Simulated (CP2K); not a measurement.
# Cis-1,2-difluoroethylene: bond lengths and angles

Cis-1,2-difluoroethylene (C₂H₂F₂), its geometry optimised with PBE in CP2K. Hydrogen atoms carry no label.

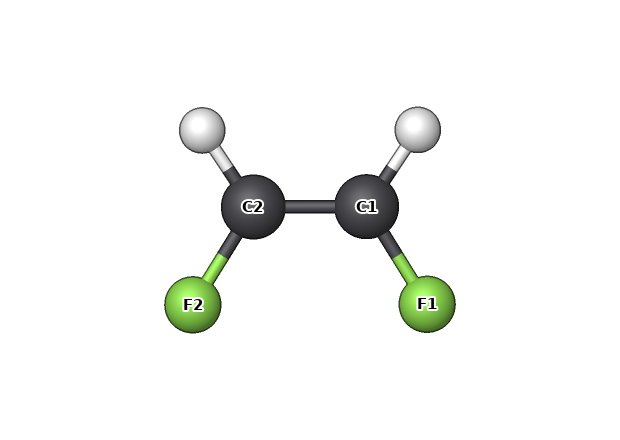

All atoms other than hydrogen lie in one plane, to within 0.01 Å. Among the bonds without hydrogen the shortest is a C–C bond with 1.332 Å, the longest an F–C bond with 1.357 Å.

| bond | length (Å) |
| --- | --- |
| F1–C1 | 1.357 |
| C1–C2 | 1.332 |
| C2–F2 | 1.356 |

```
   angle  degrees
F1–C1–C2    121.7
C1–C2–F2    121.7
```

The run (CP2K, relaxation, PBE, C2H2F2, 6 atoms, basis TZV2P-MOLOPT) took 2.7 min on 2 threads of Arm Neoverse V1, shared host.
